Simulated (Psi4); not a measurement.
## Run report: C$_{2}$H$_{4}$AlFO, molecular dynamics (part 1 of 3)

System: C$_{2}$H$_{4}$AlFO.
Method: BLYP/6-31+G*, RKS (Psi4 1.11).

The geometry comes from this level: PBE0-D4/def2-TZVP.

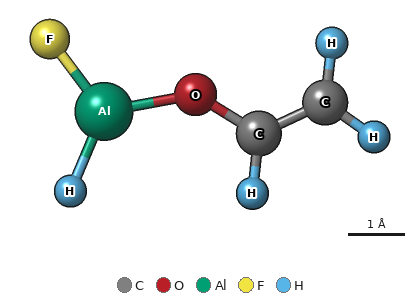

Fig. 1: The structure as given in the input (ball-and-stick view, seen on its broad side). Sticks mark near contacts. Bond lengths as drawn: Al–F 1.64 Å, Al–H 1.56 Å, Al–O 1.68 Å, C–C 1.32 Å, C–H 1.08 to 1.09 Å and C–O 1.35 Å.

## The input (run.py)
```python
import numpy as np
from ase.calculators.psi4 import Psi4
from ase import Atoms
from ase import units
from ase.md.velocitydistribution import MaxwellBoltzmannDistribution, Stationary
from ase.md.verlet import VelocityVerlet

mol = Atoms(['C', 'C', 'O', 'Al', 'F', 'H', 'H', 'H', 'H'], positions=[
    [-1.562000, -0.360100, 1.103900],
    [-0.728000, -0.312900, 0.075500],
    [0.490300, 0.256500, 0.139600],
    [1.800800, 0.519300, -0.884800],
    [3.087600, 1.301600, -0.235000],
    [-1.297700, 0.065300, 2.064100],
    [-2.527700, -0.832200, 0.988500],
    [-0.999000, -0.743100, -0.888800],
    [1.824300, 0.059200, -2.380300],
])
calc = Psi4(atoms=mol, method='blyp', basis='6-31+G*', memory='1600MB', num_threads=1, charge=0, multiplicity=1, label='psi4-calc')
mol.calc = calc

MaxwellBoltzmannDistribution(mol, temperature_K=1000.0, rng=np.random.default_rng(320))
Stationary(mol)
dyn = VelocityVerlet(mol, 1.0 * units.fs)
def show():
    ep, ek = mol.get_potential_energy(), mol.get_kinetic_energy()
    print(f'step {dyn.nsteps:3d}  Epot {ep:14.6f}  Ekin {ek:9.6f}  Etot {ep + ek:14.6f} eV  T {mol.get_temperature():7.1f} K')
dyn.attach(show)
dyn.run(40)
```

Run on 1 thread of Intel Xeon @ 2.50GHz (Skylake/Cascade Lake), 160 GiB of memory available, shared host.

Launch command:
```bash
python run.py
```

## Output
```
gradient() will perform analytic gradient computation.

   => Loading Basis Set <=

    Name: 6-31+G*
    Role: ORBITAL
    Keyword: BASIS

         ---------------------------------------------------------
                                   SCF
                              RKS Reference
                        1 Threads,   1525 MiB Core
         ---------------------------------------------------------

  ==> Geometry <==

    Molecular point group: c1
    Full point group: C1

    Geometry (in Angstrom), charge = 0, multiplicity = 1:

       Center              X                  Y                   Z               Mass
    ------------   -----------------  -----------------  -----------------  -----------------
         C           -2.309170781098    -0.669222835184     1.608405913054    12.000000000000
         C           -1.815060281988    -0.778203903866     0.363893282804    12.000000000000
         O           -0.556644180811    -0.365972328071    -0.088273595792    15.994914619570
         AL           0.969294761891     0.159344334607    -0.833337074482    26.981538530000
         F            2.050483932904     1.161612591014    -0.059408994272    18.998403162730
         H           -1.774245921144    -0.346630735291     2.596884385108     1.007825032230
         H           -3.404110908961    -0.938882001073     1.577032605959     1.007825032230
         H           -2.409001399875    -1.075908390313    -0.560016011094     1.007825032230
         H            0.924757794818    -0.759480336297    -2.266712090590     1.007825032230

  Running in c1 symmetry.

  Rotational constants: A =      0.42763  B =      0.05498  C =      0.04887 [cm^-1]
  Rotational constants: A =  12819.98131  B =   1648.19411  C =   1465.17127 [MHz]
  Nuclear repulsion =  193.216676278477536

  Charge       = 0
  Multiplicity = 1
  Electrons    = 46
  Nalpha       = 23
  Nbeta        = 23

  ==> Algorithm <==

  SCF Algorithm Type is DF.
  DIIS enabled.
  MOM disabled.
  Fractional occupation disabled.
  Guess Type is SAD.
  Energy threshold   = 1.00e-08
  Density threshold  = 1.00e-08
  Integral threshold = 1.00e-12

  ==> Primary Basis <==

  Basis Set: 6-31+G*
    Blend: 6-31+G*
    Number of shells: 50
    Number of basis functions: 107
    Number of Cartesian functions: 107
    Spherical Harmonics?: false
    Max angular momentum: 2

  ==> DFT Potential <==

   => LibXC <=

    Version 7.1.2

   => Composite Functional: BLYP <=

    BLYP GGA Exchange-Correlation Functional

    Deriv               =              1
    GGA                 =           TRUE
    Meta                =          FALSE

    Exchange Hybrid     =          FALSE
    MP2 Hybrid          =          FALSE

   => Exchange Functionals <=

    1.0000     XC_GGA_X_B88

   => Correlation Functionals <=

    1.0000     XC_GGA_C_LYP

   => LibXC Density Thresholds  <==

    XC_GGA_C_LYP:  1.00E-14
    XC_GGA_X_B88:  1.00E-15

   => Molecular Quadrature <=

    Radial Scheme          =       TREUTLER
    Pruning Scheme         =           NONE
    Nuclear Scheme         =       TREUTLER

    Blocking Scheme        =         OCTREE
    BS radius alpha        =              1
    Pruning alpha          =              1
    Radial Points          =             75
    Spherical Points       =            302
    Total Points           =         196294
    Total Blocks           =           1511
    Max Points             =            256
    Max Functions          =            104
    Weights Tolerance      =       1.00E-15

   => Loading Basis Set <=

    Name: (6-31+G* AUX)
    Role: JKFIT
    Keyword: DF_BASIS_SCF

  ==> Integral Setup <==

  DFHelper Memory: AOs need 0.059 GiB; user supplied 0.645 GiB.
  SCF_SUBTYPE=INCORE selected. In-core MEM_DF algorithm will be used.
  Using in-core AOs.

  ==> MemDFJK: Density-Fitted J/K Matrices <==

    J tasked:                   Yes
    K tasked:                    No
    wK tasked:                   No
    Memory [MiB]:               659
    Algorithm:                 Core
    Schwarz Cutoff:           1E-12
    Mask sparsity (%):       3.8431
    Fitting Condition:        1E-10

   => Auxiliary Basis Set <=

  Basis Set: (6-31+G* AUX)
    Blend: HEAVY-AUG-CC-PVDZ-JKFIT
    Number of shells: 188
    Number of basis functions: 654
    Number of Cartesian functions: 654
    Spherical Harmonics?: false
    Max angular momentum: 3

  Cached 100.0% of DFT collocation blocks in 0.473 [GiB].

  Minimum eigenvalue in the overlap matrix is 1.3621348192E-04.
  Reciprocal condition number of the overlap matrix is 1.5149000823E-05.
    Using symmetric orthogonalization.

  ==> Pre-Iterations <==

  SCF Guess: Superposition of Atomic Densities via on-the-fly atomic UHF (no occupation information).

   -------------------------
    Irrep   Nso     Nmo
   -------------------------
     A        107     107
   -------------------------
    Total     107     107
   -------------------------

  ==> Iterations <==

                           Total Energy        Delta E     RMS |[F,P]|

   @DF-RKS iter SAD:  -495.12910780965018   -4.95129e+02   0.00000e+00
   @DF-RKS iter   1:  -495.52399344679736   -3.94886e-01   1.05759e-02 ADIIS/DIIS
   @DF-RKS iter   2:  -490.44199126151074    5.08200e+00   2.62187e-02 ADIIS/DIIS
   @DF-RKS iter   3:  -495.90843689812868   -5.46645e+00   6.40474e-03 ADIIS/DIIS
   @DF-RKS iter   4:  -496.01483546828530   -1.06399e-01   4.65304e-03 ADIIS/DIIS
   @DF-RKS iter   5:  -496.11469849110068   -9.98630e-02   8.75201e-04 ADIIS/DIIS
   @DF-RKS iter   6:  -496.11772010258164   -3.02161e-03   6.69990e-04 ADIIS/DIIS
   @DF-RKS iter   7:  -496.12031943023982   -2.59933e-03   1.14054e-04 ADIIS/DIIS
   @DF-RKS iter   8:  -496.12038568767616   -6.62574e-05   4.03464e-05 DIIS
   @DF-RKS iter   9:  -496.12039260334387   -6.91567e-06   9.37894e-06 DIIS
   @DF-RKS iter  10:  -496.12039313529982   -5.31956e-07   1.52211e-06 DIIS
   @DF-RKS iter  11:  -496.12039315033172   -1.50319e-08   3.24328e-07 DIIS
   @DF-RKS iter  12:  -496.12039315099548   -6.63761e-10   9.19296e-08 DIIS
   @DF-RKS iter  13:  -496.12039315109735   -1.01863e-10   9.77311e-09 DIIS
  Energy and wave function converged.

  ==> Post-Iterations <==

   Electrons on quadrature grid:
      Ntotal   =   46.0000188875 ; deviation = 1.889e-05

    Orbital Energies [Eh]
    ---------------------

    Doubly Occupied:

       1A    -55.526836     2A    -24.308296     3A    -18.809367
       4A     -9.996361     5A     -9.933424     6A     -3.995318
       7A     -2.610236     8A     -2.604782     9A     -2.602248
      10A     -1.060251    11A     -0.902178    12A     -0.667669
      13A     -0.520929    14A     -0.443507    15A     -0.412926
      16A     -0.392796    17A     -0.367081    18A     -0.364132
      19A     -0.340747    20A     -0.327322    21A     -0.303950
      22A     -0.245844    23A     -0.204002

    Virtual:

      24A     -0.077725    25A     -0.058090    26A     -0.012283
      27A     -0.003632    28A      0.009603    29A      0.016964
      30A      0.027866    31A      0.041852    32A      0.048445
      33A      0.058965    34A      0.071454    35A      0.080626
      36A      0.097583    37A      0.104065    38A      0.111487
      39A      0.135876    40A      0.139758    41A      0.156304
      42A      0.173980    43A      0.192311    44A      0.217222
      45A      0.218028    46A      0.237545    47A      0.240672
      48A      0.260160    49A      0.271675    50A      0.277119
      51A      0.287469    52A      0.314880    53A      0.322269
      54A      0.338345    55A      0.373421    56A      0.454329
      57A      0.469296    58A      0.489992    59A      0.513304
      60A      0.554093    61A      0.595784    62A      0.647809
      63A      0.692583    64A      0.705439    65A      0.743849
      66A      0.801225    67A      0.838735    68A      0.847971
      69A      0.871920    70A      0.898476    71A      1.005768
      72A      1.073792    73A      1.109060    74A      1.153036
      75A      1.267666    76A      1.279018    77A      1.376260
      78A      1.444665    79A      1.464490    80A      1.510795
      81A      1.536795    82A      1.576022    83A      1.651300
      84A      1.687171    85A      1.723148    86A      1.735361
      87A      1.778471    88A      1.791944    89A      1.840661
      90A      1.867565    91A      1.923490    92A      1.959480
      93A      1.991649    94A      2.027112    95A      2.033060
      96A      2.163141    97A      2.224449    98A      2.271907
      99A      2.440234   100A      2.519113   101A      2.528960
     102A      2.757940   103A      2.937731   104A      4.078991
     105A      4.163457   106A      4.346493   107A      5.368999

    Final Occupation by Irrep:
              A
    DOCC [    23 ]
    NA   [    23 ]
    NB   [    23 ]

  @DF-RKS Final Energy:  -496.12039315109735

   => Energetics <=

    Nuclear Repulsion Energy =            193.2166762784775358
    One-Electron Energy =               -1069.0513539591620429
    Two-Electron Energy =                 429.5564661229986427
    DFT Exchange-Correlation Energy =     -49.8421815934114392
    Empirical Dispersion Energy =           0.0000000000000000
    VV10 Nonlocal Energy =                  0.0000000000000000
    Total Energy =                       -496.1203931510973462

Computation Completed

Properties will be evaluated at   0.000000,   0.000000,   0.000000 [a0]

Properties computed using the SCF density matrix

 Multipole Moments:

 ------------------------------------------------------------------------------------
     Multipole            Electronic (a.u.)      Nuclear  (a.u.)        Total (a.u.)
 ------------------------------------------------------------------------------------

 L = 1.  Multiply by 2.5417464519 to convert [e a0] to [Debye]
 Dipole X            :          8.9729702           -9.0819349           -0.1089647
 Dipole Y            :          4.1199280           -4.1710996           -0.0511716
 Dipole Z            :         -2.5048913            2.0914211           -0.4134702
 Magnitude           :                                                    0.4306384

 ------------------------------------------------------------------------------------

	total time  =          8 seconds =       0.13 minutes

         ------------------------------------------------------------
                                   SCF GRAD
         ------------------------------------------------------------

  ==> Geometry <==

    Molecular point group: c1
    Full point group: C1

    Geometry (in Angstrom), charge = 0, multiplicity = 1:

       Center              X                  Y                   Z               Mass
    ------------   -----------------  -----------------  -----------------  -----------------
         C           -2.309170781098    -0.669222835184     1.608405913054    12.000000000000
         C           -1.815060281988    -0.778203903866     0.363893282804    12.000000000000
         O           -0.556644180811    -0.365972328071    -0.088273595792    15.994914619570
         AL           0.969294761891     0.159344334607    -0.833337074482    26.981538530000
         F            2.050483932904     1.161612591014    -0.059408994272    18.998403162730
         H           -1.774245921144    -0.346630735291     2.596884385108     1.007825032230
         H           -3.404110908961    -0.938882001073     1.577032605959     1.007825032230
         H           -2.409001399875    -1.075908390313    -0.560016011094     1.007825032230
         H            0.924757794818    -0.759480336297    -2.266712090590     1.007825032230

  Nuclear repulsion =  193.216676278477536

  ==> Basis Set <==

  Basis Set: 6-31+G*
    Blend: 6-31+G*
    Number of shells: 50
    Number of basis functions: 107
    Number of Cartesian functions: 107
    Spherical Harmonics?: false
    Max angular momentum: 2

  ==> DFJKGrad: Density-Fitted SCF Gradients <==

    Gradient:                    1
    J tasked:                  Yes
    K tasked:                   No
    wK tasked:                  No
    Integrals threads:           1
    Memory [MiB]:             1144
    Schwarz Cutoff:          1E-12
    Fitting Condition:       1E-10

   => Auxiliary Basis Set <=

  Basis Set: (6-31+G* AUX)
    Blend: HEAVY-AUG-CC-PVDZ-JKFIT
    Number of shells: 188
    Number of basis functions: 654
    Number of Cartesian functions: 654
    Spherical Harmonics?: false
    Max angular momentum: 3

  ==> DFT Potential <==

   => LibXC <=

    Version 7.1.2

   => Composite Functional: BLYP <=

    BLYP GGA Exchange-Correlation Functional

    Deriv               =              1
    GGA                 =           TRUE
    Meta                =          FALSE

    Exchange Hybrid     =          FALSE
    MP2 Hybrid          =          FALSE

   => Exchange Functionals <=

    1.0000     XC_GGA_X_B88

   => Correlation Functionals <=

    1.0000     XC_GGA_C_LYP

   => LibXC Density Thresholds  <==

    XC_GGA_C_LYP:  1.00E-14
    XC_GGA_X_B88:  1.00E-15

   => Molecular Quadrature <=

    Radial Scheme          =       TREUTLER
    Pruning Scheme         =           NONE
    Nuclear Scheme         =       TREUTLER

    Blocking Scheme        =         OCTREE
    BS radius alpha        =              1
    Pruning alpha          =              1
    Radial Points          =             75
    Spherical Points       =            302
    Total Points           =         196294
    Total Blocks           =           1511
    Max Points             =            256
    Max Functions          =            104
    Weights Tolerance      =       1.00E-15

  -Total Gradient:
     Atom            X                  Y                   Z
    ------   -----------------  -----------------  -----------------
       1        0.013346120083     0.001850753009    -0.020152938176
       2       -0.025069395769    -0.020020123896     0.037880474044
       3       -0.012528420754    -0.002577442307    -0.007312036806
       4        0.046024931885     0.040478275498     0.011286834634
       5       -0.005623678032    -0.004240963215    -0.000146802989
       6        0.018025877421     0.010112515269     0.038576306057
       7       -0.018121403199    -0.002886577628    -0.016068576493
       8       -0.003773853618    -0.001636578639    -0.025548869343
       9       -0.012185758892    -0.020703553809    -0.018754645073

	total time  =          3 seconds =       0.05 minutes
```

## Standard output
```
step   0  Epot  -13500.812183  Ekin  1.186351  Etot  -13499.625832 eV  T  1019.8 K
step   1  Epot  -13500.728383  Ekin  1.108499  Etot  -13499.619885 eV  T   952.9 K
step   2  Epot  -13500.599188  Ekin  0.987683  Etot  -13499.611505 eV  T   849.0 K
step   3  Epot  -13500.539592  Ekin  0.925061  Etot  -13499.614531 eV  T   795.2 K
step   4  Epot  -13500.512634  Ekin  0.892307  Etot  -13499.620327 eV  T   767.0 K
step   5  Epot  -13500.434707  Ekin  0.816260  Etot  -13499.618447 eV  T   701.7 K
step   6  Epot  -13500.324577  Ekin  0.711424  Etot  -13499.613153 eV  T   611.5 K
step   7  Epot  -13500.258183  Ekin  0.648049  Etot  -13499.610134 eV  T   557.1 K
step   8  Epot  -13500.281685  Ekin  0.670299  Etot  -13499.611386 eV  T   576.2 K
step   9  Epot  -13500.375181  Ekin  0.758686  Etot  -13499.616495 eV  T   652.2 K
step  10  Epot  -13500.459891  Ekin  0.837390  Etot  -13499.622501 eV  T   719.8 K
step  11  Epot  -13500.449351  Ekin  0.826206  Etot  -13499.623145 eV  T   710.2 K
step  12  Epot  -13500.342667  Ekin  0.727257  Etot  -13499.615410 eV  T   625.1 K
step  13  Epot  -13500.252155  Ekin  0.641476  Etot  -13499.610679 eV  T   551.4 K
step  14  Epot  -13500.244855  Ekin  0.629257  Etot  -13499.615597 eV  T   540.9 K
step  15  Epot  -13500.257341  Ekin  0.638747  Etot  -13499.618594 eV  T   549.1 K
step  16  Epot  -13500.240940  Ekin  0.624522  Etot  -13499.616418 eV  T   536.8 K
step  17  Epot  -13500.221108  Ekin  0.607495  Etot  -13499.613613 eV  T   522.2 K
step  18  Epot  -13500.238544  Ekin  0.625826  Etot  -13499.612718 eV  T   538.0 K
step  19  Epot  -13500.305222  Ekin  0.690724  Etot  -13499.614498 eV  T   593.7 K
step  20  Epot  -13500.390584  Ekin  0.772105  Etot  -13499.618479 eV  T   663.7 K
step  21  Epot  -13500.432831  Ekin  0.811376  Etot  -13499.621455 eV  T   697.5 K
```

The Psi4 run behind this (9 atoms in its input) took 7.4 min of wall time on one thread of Intel Xeon Platinum 8259CL (Skylake/Cascade Lake). The machine was shared with other jobs.
